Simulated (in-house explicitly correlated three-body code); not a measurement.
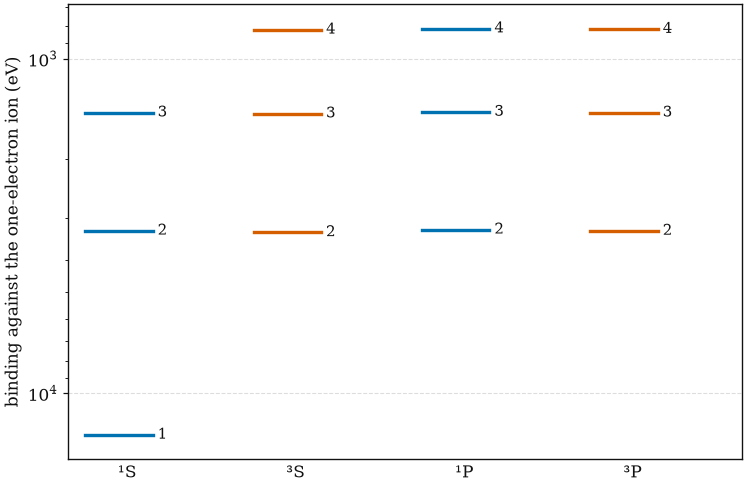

Two electrons around a point charge Z = 31.928. Computed variationally in 260 exponentially correlated functions with an in-house code, non-relativistic, converged to about 10⁻⁸ of the energy. The plot shows the bound S and P states that converged, by term and principal number n, on a logarithmic scale of binding.

Question: How do singlets and triplets lie?

Answer: The ground state is bound by 13.33 keV. The n = 2 states drawn run, from the deepest, 2 ³S (3305 eV), 2 ³P (3273 eV), 2 ¹S (3269 eV), 2 ¹P (3246 eV). Exchange puts 2 ³S below 2 ¹S by 36.3 eV and 2 ³P below 2 ¹P by 27.4 eV. Quantum defects n − (Z − 1)/√(2 E(binding)): 2 ³S 0.016, 2 ³P 0.006, 2 ¹S 0.005, 2 ¹P −0.002.

Run time: the calculation behind this took 73 s on one thread of Arm Neoverse N1. The host was shared with other jobs, which can slow a run.
